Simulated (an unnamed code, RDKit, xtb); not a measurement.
# C5H8FNSi: which of the isomers drawn lies lowest?, part 2 of 2

Which of a sample of isomers of C5H8FNSi is the most stable in the gas at 298.15 K, and what are its properties? The sample is small against all isomers, and the most stable one of this formula need not be in it.

xtb, the unnamed code and PySCF; isolated molecules. Earlier steps stand in the parts before.

## Step 9: The final energy

Single points at CCSD(T)/def2-SVP + MP2/def2-TZVPP - MP2/def2-SVP on the refined geometries decide the order.

c285a, CCSD(T)/def2-SVP:

input.yaml reads:

```yaml
crystal:
  periodic: [false, false, false]
  atoms:
    - {symbol: C, position_ang: [1.123820, 2.388744, 3.115311]}
    - {symbol: C, position_ang: [2.207429, 2.329966, 2.087286]}
    - {symbol: C, position_ang: [3.238912, 3.204376, 1.825619]}
    - {symbol: C, position_ang: [3.988102, 2.687180, 0.719679]}
    - {symbol: C, position_ang: [3.388683, 1.513925, 0.336776]}
    - {symbol: F, position_ang: [-0.243950, 0.397821, 0.510780]}
    - {symbol: "N", position_ang: [2.293510, 1.276641, 1.171593]}
    - {symbol: Si, position_ang: [1.212850, -0.095349, 1.038315]}
    - {symbol: H, position_ang: [0.120473, 2.335211, 2.658546]}
    - {symbol: H, position_ang: [1.196488, 1.566882, 3.849123]}
    - {symbol: H, position_ang: [1.187353, 3.334394, 3.670803]}
    - {symbol: H, position_ang: [3.433451, 4.125911, 2.371832]}
    - {symbol: H, position_ang: [4.867355, 3.134371, 0.259955]}
    - {symbol: H, position_ang: [3.642201, 0.816784, -0.458916]}
    - {symbol: H, position_ang: [1.809067, -1.008160, 0.039019]}
    - {symbol: H, position_ang: [0.991449, -0.716750, 2.362240]}
basis:
  gaussian: {orbitals: def2-SVP}
correlation: {method: ccsd_t, frozen_orbitals: {F: 1, "N": 1, H: 0, Si: 5, C: 1}}
```

The run is started by

```sh
dft run input.yaml --threads 4 --pin off --max-ram 7830MiB --events-out events.jsonl --progress --plain --runs-dir runs
```

Standard output, shortened:

```text
Warning: RAYON_NUM_THREADS=4 ignored (pool sized by the plan → 4); use --threads N
Functional definition: HF
  name "HF"
[...]
1582 factors; integrals over basis functions are off by at most 1.4e-3 eV
[...]
mean field -17321.10113378 eV, -636.5387260025 hartree, gradient 2.1e-6 eV, S^2 0.000000; 0 other end points of the search recorded, 0 dependent functions left out; unrestricted orbitals would lower it
12 core orbitals not correlated: weight in the atoms' cores, before any rotation towards them, 1.000 or more for the frozen orbitals, at most 0.000 for the correlated occupied ones
reference -17321.10113378 eV, -636.5387260025 hartree; 22, 22 occupied and 122, 122 virtual orbitals, 1582 factors
second order -30.32841817 eV of doubles, -0.00000000 eV of singles
cycle   1  -30.80550859 eV  change   -4.8e-1 eV  update   1.3e-1
[...]
cycle   9  -31.81710089 eV  change   -2.2e-5 eV  update   3.9e-5
perturbative correction -1.11585233 eV, -0.0410068169 hartree
Total energy: -17354.03408701 eV, -637.7489897108 hartree
```

It took 49 s on 4 threads of Arm Neoverse V1, shared host; peak memory 1.6 GiB.

## Step 10: c285a at MP2/def2-TZVPP

input.yaml: that of step 9 with these lines changed.

```diff
@@ -9,3 +9,3 @@
     - {symbol: F, position_ang: [-0.243950, 0.397821, 0.510780]}
-    - {symbol: "N", position_ang: [2.293510, 1.276641, 1.171593]}
+    - {symbol: N, position_ang: [2.293510, 1.276641, 1.171593]}
     - {symbol: Si, position_ang: [1.212850, -0.095349, 1.038315]}
@@ -20,3 +20,9 @@
 basis:
-  gaussian: {orbitals: def2-SVP}
-correlation: {method: ccsd_t, frozen_orbitals: {F: 1, "N": 1, H: 0, Si: 5, C: 1}}
+  gaussian:
+    orbitals: def2-TZVPP
+magnetization:
+  spin_polarized: false
+  initial_magnetization: 0
+correlation:
+  method: mp2
+  frozen_orbitals: {F: 1, "N": 1, H: 0, Si: 5, C: 1}
```

The run is started by

```sh
dft run input.yaml --threads 4 --pin off --max-ram 7830MiB --events-out events.jsonl --progress --plain --runs-dir runs
```

Standard output:

```text
Warning: RAYON_NUM_THREADS=4 ignored (pool sized by the plan → 4); use --threads N
Functional definition: HF
  name "HF"
  exchange = exact_x
  correlation = 0
2226 factors; integrals over basis functions are off by at most 1.0e-3 eV
mean field evaluation 1: about -17328.5887 eV, gradient 4.8e1 eV
mean field evaluation 2: about -17329.0470 eV, gradient 4.8e1 eV
mean field evaluation 4: about -17334.8528 eV, gradient 5.6e0 eV
mean field evaluation 8: about -17334.9556 eV, gradient 3.2e-1 eV
mean field evaluation 16: about -17334.9562 eV, gradient 2.9e-6 eV
mean field -17334.95619208 eV, -637.0478900036 hartree, gradient 2.9e-6 eV, S^2 0.000000; 0 other end points of the search recorded, 0 dependent functions left out
12 core orbitals not correlated: weight in the atoms' cores, before any rotation towards them, 1.000 or more for the frozen orbitals, at most 0.000 for the correlated occupied ones
reference -17334.95619208 eV, -637.0478900036 hartree; 22, 22 occupied and 337, 337 virtual orbitals, 2226 factors
second order -37.71345851 eV of doubles, -0.00000000 eV of singles
Total energy: -17372.66965059 eV, -638.4338340406 hartree
```

Run time: 16 s. Hardware: 4 threads of Arm Neoverse V1, shared host; peak memory 1.5 GiB.

## Step 11: c991b at CCSD(T)/def2-SVP

input.yaml reads:

```yaml
crystal:
  periodic: [false, false, false]
  atoms:
    - symbol: C
      position_ang: [1.291953, 3.124081, 1.956530]
    - symbol: C
      position_ang: [1.567282, -0.890815, 0.636454]
    - symbol: C
      position_ang: [1.315649, -1.274500, -0.661891]
    - symbol: C
      position_ang: [0.627485, -0.193802, -1.297041]
    - symbol: C
      position_ang: [0.484485, 0.807629, -0.362580]
    - symbol: F
      position_ang: [0.206059, 3.591257, 1.214064]
    - symbol: N
      position_ang: [1.064244, 0.389984, 0.830803]
    - symbol: Si
      position_ang: [1.034524, 1.286160, 2.355932]
    - symbol: H
      position_ang: [1.375919, 3.727495, 2.878685]
    - symbol: H
      position_ang: [2.215668, 3.276229, 1.370322]
    - symbol: H
      position_ang: [-0.263232, 1.118822, 3.063779]
    - symbol: H
      position_ang: [2.153317, 0.770796, 3.189557]
    - symbol: H
      position_ang: [2.071948, -1.419728, 1.442724]
    - symbol: H
      position_ang: [1.601054, -2.223266, -1.112694]
    - symbol: H
      position_ang: [0.283282, -0.154802, -2.328971]
    - symbol: H
      position_ang: [0.029903, 1.792860, -0.436190]
basis:
  gaussian:
    orbitals: def2-SVP
correlation:
  method: ccsd_t
  frozen_orbitals: {F: 1, "N": 1, H: 0, Si: 5, C: 1}
```

The run is started by

```sh
dft run input.yaml --threads 4 --pin off --max-ram 7830MiB --events-out events.jsonl --progress --plain --runs-dir runs
```

Standard output, shortened:

```text
Warning: RAYON_NUM_THREADS=4 ignored (pool sized by the plan → 4); use --threads N
Functional definition: HF
  name "HF"
[...]
1584 factors; integrals over basis functions are off by at most 1.2e-3 eV
[...]
mean field -17318.85427512 eV, -636.4561554697 hartree, gradient 1.7e-6 eV, S^2 0.000000; 0 other end points of the search recorded, 0 dependent functions left out
12 core orbitals not correlated: weight in the atoms' cores, before any rotation towards them, 1.000 or more for the frozen orbitals, at most 0.000 for the correlated occupied ones
reference -17318.85427512 eV, -636.4561554697 hartree; 22, 22 occupied and 122, 122 virtual orbitals, 1584 factors
second order -30.16640310 eV of doubles, -0.00000000 eV of singles
cycle   1  -30.74543757 eV  change   -5.8e-1 eV  update   1.3e-1
[...]
cycle   9  -31.76850275 eV  change   -2.6e-5 eV  update   4.2e-5
perturbative correction -1.11905637 eV, -0.0411245631 hartree
Total energy: -17351.74183424 eV, -637.6647509754 hartree
```

Run time: 48 s. Hardware: 4 threads of Arm Neoverse V1, shared host; peak memory 1.6 GiB.

For c285a the log finds that unrestricted Hartree-Fock orbitals lie lower, a sign to watch the closed-shell reference there.

## Step 12: The ranking

Energies in kcal/mol from c285a; G adds the thermal terms to the CCSD(T)/def2-SVP + MP2/def2-TZVPP - MP2/def2-SVP energy. The columns left of the relaxed level are at the tight-binding geometries.

| label | SMILES | spin | r2SCAN-D4/def2-SVP | B3LYP-D3(BJ)/def2-SVP | HF/def2-SVP | MP2/def2-SVP | CCSD(T)/def2-SVP + MP2/def2-TZVPP - MP2/def2-SVP | G | share at equilibrium | T1 |
| --- | --- | --- | --- | --- | --- | --- | --- | --- | --- | --- |
| c285a | Cc1cccn1[SiH2]F | singlet | 0.0 | 0.0 | 0.0 | 0.0 | 0.0 | 0.0 | 100.0 % | 0.011 |
| c991b | FC[SiH2]n1cccc1 | singlet | 50.6 | 49.7 | 51.8 | 55.5 | 54.9 | 53.9 | < 0.1 % | 0.011 |
| c285at | Cc1cccn1[SiH2]F | triplet | 91.3 | 76.3 | 55.7 | 95.2 | 82.0 | 78.0 | < 0.1 % | 0.026 |

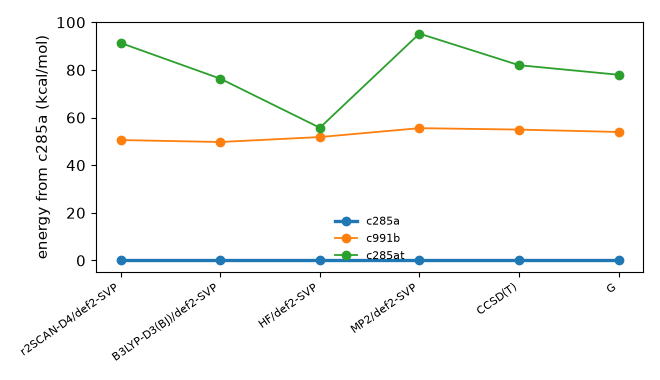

The finalists at each level, measured from c285a.

Lowest found: c285a, `Cc1cccn1[SiH2]F`, a singlet. Bond lengths: C1–C2 1.495 Å, C2–C3 1.377 Å, C3–C4 1.432 Å, C4–C5 1.372 Å, C2–N7 1.398 Å, C5–N7 1.397 Å, F6–Si8 1.626 Å, N7–Si8 1.752 Å, C1–H9 1.104 Å, C1–H10 1.104 Å, C1–H11 1.099 Å, C3–H12 1.089 Å, C4–H13 1.088 Å, C5–H14 1.088 Å, Si8–H15 1.479 Å, Si8–H16 1.479 Å. Some angles: C1–C2–C3 130.4°, C1–C2–N7 121.6°, C3–C2–N7 107.9°, C2–C3–C4 108.0°, C3–C4–C5 107.2°, C4–C5–N7 108.7°, C2–N7–C5 108.2°, C2–N7–Si8 127.0°, C5–N7–Si8 124.8°, F6–Si8–N7 109.9°.

```xyz
16

C     1.1238    2.3887    3.1153
C     2.2074    2.3300    2.0873
C     3.2389    3.2044    1.8256
C     3.9881    2.6872    0.7197
C     3.3887    1.5139    0.3368
F    -0.2440    0.3978    0.5108
N     2.2935    1.2766    1.1716
Si    1.2128   -0.0953    1.0383
H     0.1205    2.3352    2.6585
H     1.1965    1.5669    3.8491
H     1.1874    3.3344    3.6708
H     3.4335    4.1259    2.3718
H     4.8674    3.1344    0.2600
H     3.6422    0.8168   -0.4589
H     1.8091   -1.0082    0.0390
H     0.9914   -0.7167    2.3622
```

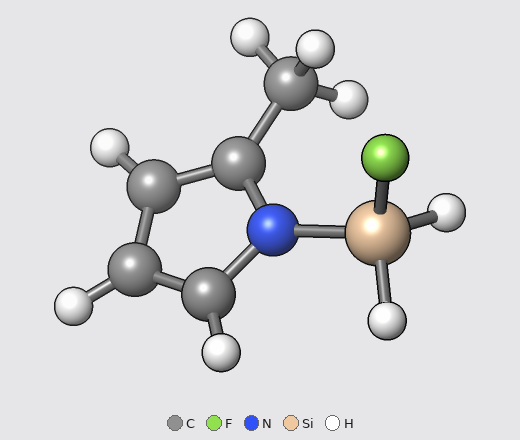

The lowest structure found, seen from a chosen angle (carbon grey, fluorine green, nitrogen blue, silicon light orange, hydrogen white).

## Step 13: What came out

What follows sums up all 2 parts.

| quantity | value |
| --- | --- |
| lowest structure found | Cc1cccn1[SiH2]F, singlet |
| next finalist | FC[SiH2]n1cccc1, singlet, 53.9 kcal/mol higher in G |
| share at equilibrium, among the finalists | 100.0 % |
| funnel | 26 starts, 26 minima at GFN2-xTB, 6 screening runs, 3 relaxed, 3 ranked |

What this shows: The lowest structure found is `Cc1cccn1[SiH2]F`. Among the finalists first place is clear (53.9 kcal/mol); structures outside the list aren't covered. r2SCAN-D4/def2-SVP, B3LYP-D3(BJ)/def2-SVP, HF/def2-SVP and MP2/def2-SVP already put its bonding pattern lowest among the structures in one piece. The search is not exhaustive (a finite list of starts, one conformer a finalist), so a lower isomer can't be ruled out. Only 14 drawn patterns were tried, so whole families of isomers are missing, and the result ranks this sample alone.
